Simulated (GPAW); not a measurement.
NaI (honeycomb monolayer), treated twice.

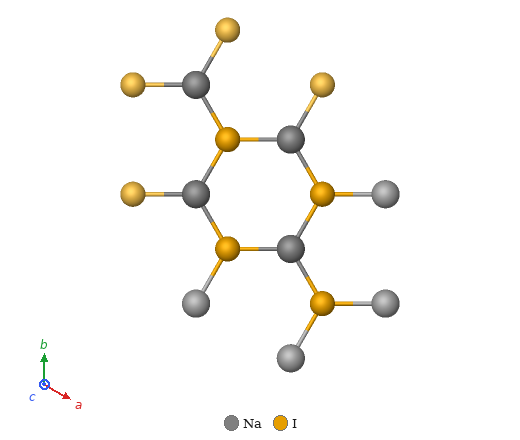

The structure (sodium grey, iodine orange). 2×2×1 cells are drawn. Some periodic images of atoms are drawn too.

The cell holds 2 atoms: 1 Na and 1 I. Cell: a = 5.057 Å, b = 5.057 Å, c = 11.400 Å, α = 90.0°, β = 90.0°, γ = 120.0°. Vacuum lies along c.

```xyz
2
Lattice="5.0573 0.0000 0.0000 -2.5287 4.3798 0.0000 0.0000 0.0000 11.4000" Properties=species:S:1:pos:R:3
Na    0.0000    2.9198    5.6905
I     2.5287    1.4599    5.7091
```

The structure was relaxed with LDA. The runs that relaxed it are not among those shown. Spin-orbit coupling is left out unless a run names it.

The first (GPAW, one-shot HSE06 on LDA, PAW, 6×6×1 mesh, static) moved the gap on the mesh from 4.07 eV to 5.18 eV.

Q: What gap does the second give (GPAW, G0W0 on LDA, PAW, 6×6×1 mesh, 190 bands, screening to 48 eV, full frequency, Hilbert transform)?

7.47 eV, that is +2.29 eV from the first. The hybrid holds a fixed share of exchange, while G0W0 computes the screening of this system.

These stock PAW sets were not made for GW; the filled d or f shell of I lies in the frozen core, which bears on start and correction.

In the G0W0 run levels were corrected at 2 k points alone, so a gap called «on the mesh» is the least over those, and an edge elsewhere would be missed.

Measured cost of this study's runs, whether or not they are used above (GPAW, NaI, 2 atoms, cutoff 450 eV), all on 4 MPI ranks of Arm Neoverse V1, shared host:

| run | level | k-mesh | bands | screening cutoff | frequencies | wall time |
| --- | --- | --- | --- | --- | --- | --- |
| SCF | LDA | 9×9×1 | – | – | – | 6 s |
| states at fixed density | LDA | 6×6×1 | 420 | – | – | 4.6 min |
| G0W0 | LDA | 6×6×1 | 190 | 48 eV | full frequency | 74 s |
| hybrid levels | HSE06 on LDA | 6×6×1 | – | – | – | 3.7 s |

Each time is that of one step. Some steps read the files of earlier runs, which need not all be listed here.

[Paths, hosts, dates, memory and timing lines, banners, echoed tables and standing remarks are left out of the program output.]

[Logs are printed without paths, hosts, clocks, repeated set-up lines and the standing remarks that a program may print on its own settings, such as how far it seeks lower states.]

[Runs of the session that timed out or met a known fault of the program may be left out.]

[Hosts, paths, dates, database ids (printed as entryN), source tags and the programs' standing remarks are cut or masked in the printed files.]
